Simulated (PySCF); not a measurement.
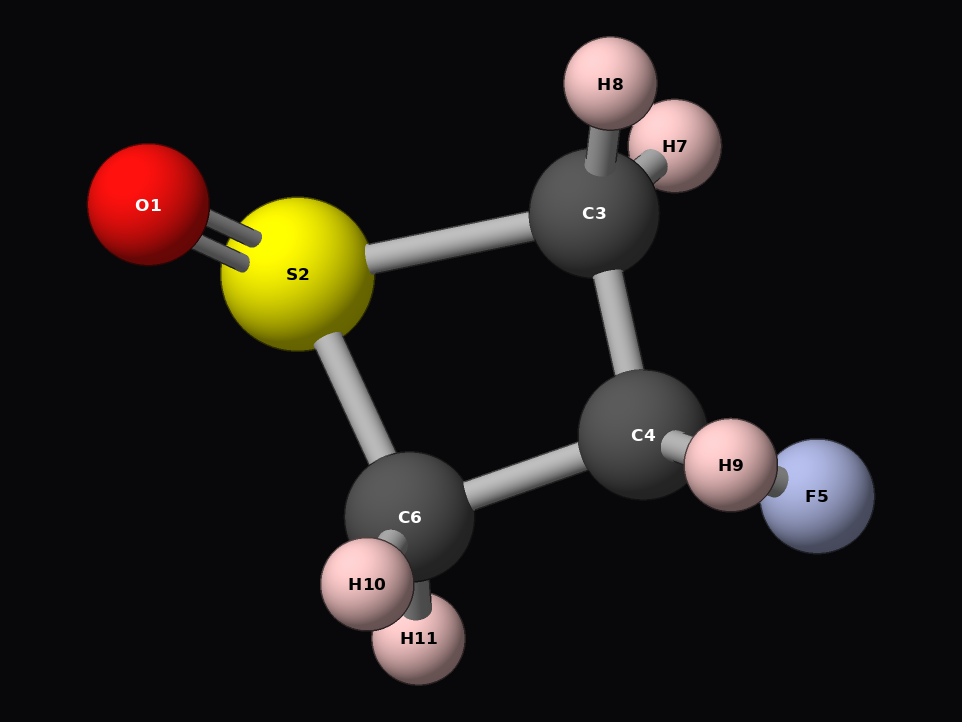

The questions are on isotropic NMR shieldings of the H atoms. Geometry: a frame of a GFN2-xTB molecular-dynamics simulation, not a minimum. Method: GIAO PBE0/pcSseg-1 NMR shielding, non-relativistic, gas phase (PySCF 2.14.0).

List the isotropic NMR shieldings of the H atoms.

```
atom  σ (ppm)
  H7    27.07
  H8    27.13
  H9    24.21
 H10    29.36
 H11    26.39
```

Timing: the PBE0/pcSseg-1 NMR shielding run behind this (11 atoms in its input) took 30 s on one thread (processor not recorded).
